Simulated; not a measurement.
# CH6BFGe: what the fields show

```xyz
10

C    -0.2289    1.0363   -1.0815
B     0.4711   -0.1970   -0.5249
F     1.4756   -0.8340   -1.3171
Ge    0.0624   -0.9135    1.2900
H    -0.1185    1.9326   -0.4260
H     0.1207    1.3505   -2.0987
H    -1.3361    0.8681   -1.1683
H    -0.4644   -2.3697    1.1395
H    -1.1355   -0.0407    1.9520
H     1.2367   -0.8837    2.2379
```

These are results of SCF hf, Gaussian basis, not measurements.

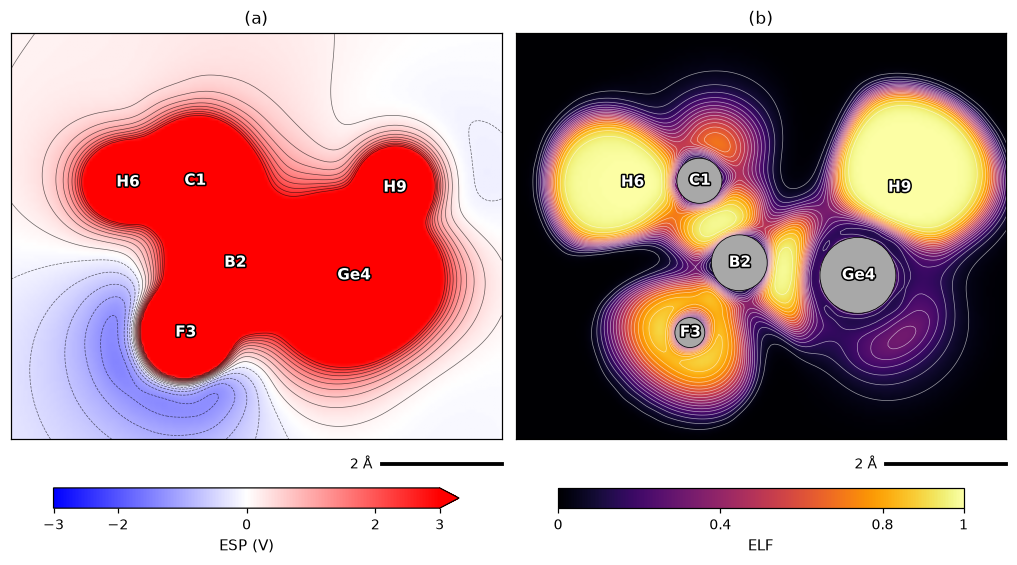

Figure 1. (a) electrostatic potential; (b) ELF on the plane of atoms C1, B2 and F3. Grey discs cover the atomic cores in the ELF map.

### Describe what can be read from this map.

The section cuts through C, B, F, Ge and H sites.
B–F (1.43 Å): the ELF peaks at about 0.85 between the atoms; a polar covalent bond.
C–B (1.52 Å): the ELF peaks at about 1 between the atoms (localised, covalent bonding).
Ge–B (1.99 Å): the ELF peaks at about 1 in the valence shell of B, 0.7 Å from its nucleus, and is about 0.80 at the midpoint.
C–H (1.12 Å): the ELF climbs to about 1 towards the hydrogen, as it does in any bond to H: a covalent bond by its length.
The ELF also peaks beside F3, away from the bonds: lone-pair regions.
In this plane, outside the dense part of the molecule, the potential is most negative (−1.4 V) near F3.

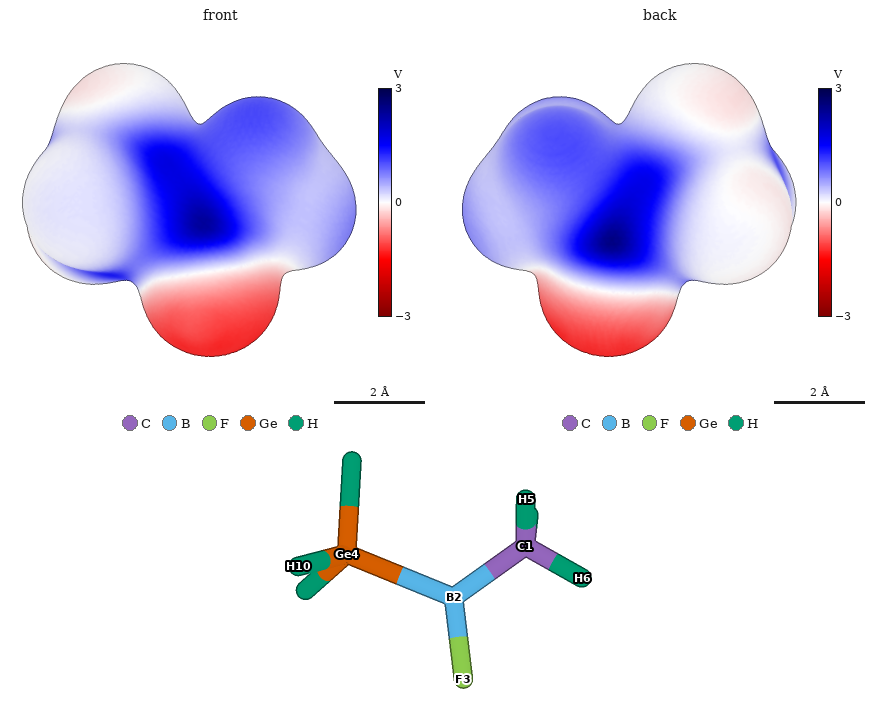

Figure 2. The electrostatic potential painted on the density surface at 0.002 e/bohr³, seen from the front and from behind; the colour scale runs from red (negative) to blue (positive). The bare structure is drawn below in the same view.

### Where is the surface potential most negative and most positive?

The most negative region (about −1.2 V) lies over F3, the most positive (about +2.4 V) over B2.

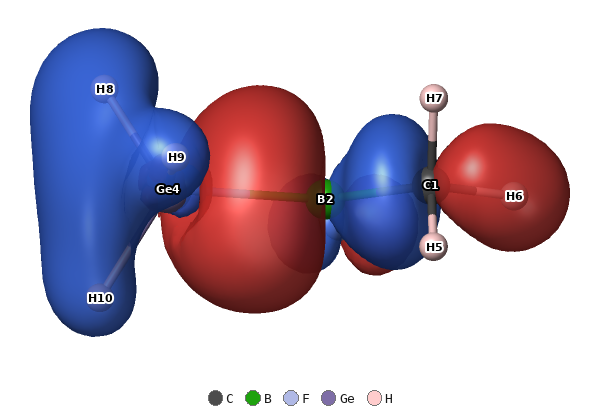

Figure 3. The HOMO at ±0.1 Å⁻³ᐟ² (blue and red are the two phases), seen from one side.

### What is the character of this orbital?

It lies mainly on Ge4 (about 35 %), B2 (about 30 %), C1 (about 10 %), F3 (about 5 %) and H8 (about 5 %). Its energy is −11.32 eV.

Cost: the run behind this (10 atoms in its input) took 1.7 s of wall time on one thread of Arm Neoverse V1. The host was shared with other jobs. The program was a development build.
